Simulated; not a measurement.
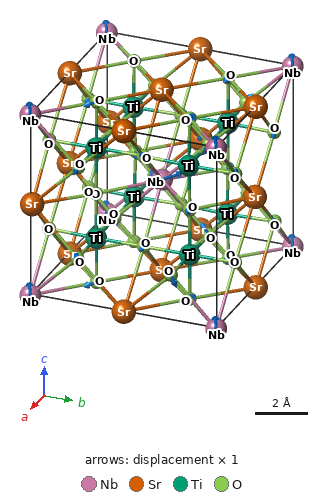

This is a relaxation of a defect cell of composition Nb$_{2}$Sr$_{6}$Ti$_{8}$O$_{24}$. The starting structure is drawn; blue arrows show the displacements, at their true length.

Style: ball-and-stick. Shown: the cell of the calculation (origin shifted), from a free direction.

Method: DFT, PBEsol, PAW, plane waves. Set-up: plane-wave cutoff 420 eV; k-point mesh 1 × 1 × 1; mesh shifted by (0.25, 0.25, 0.25); no spin polarisation; atoms relaxed in a fixed cell; force threshold 0.03 eV/Å; at most 80 steps.

Atoms of which element are displaced furthest, and by how much?

Niobium: up to 1.07 Å, against 0.67 Å for oxygen.

What happened in the run?

The largest move is that of a Nb atom, 1.07 Å along [−2 1 0]. By element the largest moves are Nb 1.07 Å, O 0.67 Å, Sr 0.28 Å, Ti 0.20 Å. The cell stays as it was. Some distances before and after: Nb–O 2.749 → 3.862 Å, Nb–O 2.756 → 3.840 Å, Nb–O 2.798 → 3.831 Å, Nb–O 2.785 → 3.818 Å. Near contacts open, among them: Nb–O (2.71 → 3.61 Å), Nb–O (2.75 → 3.86 Å), Nb–O (2.76 → 3.77 Å), Nb–O (2.76 → 3.84 Å). Bond angles that change, for instance: Nb–O–Sr 90.5° → 134.6°, Nb–O–Ti 89.5° → 133.5°, Nb–O–Sr 90.2° → 133.4°. The energy falls by 7.815 eV per cell of the calculation in 25 geometry steps. The largest force component goes from 1.1 to 0.019 eV/Å.

Limits of the set-up: the periodic images lie only 7.8 Å apart, so the values are limited by the cell's size.

Timing: a run of the PBEsol relaxation behind this (40 atoms in its input) needed 41 s on one NVIDIA H100 GPU, with 2 threads of AMD EPYC 7R13. Command: `dft run in.yaml --threads 2 --pin off --max-ram 30400MiB --runs-dir r --events-out ev --progress --plain --backend cuda --devices 0, --max-vram 18GiB`. The host was shared, and the program was a development build.
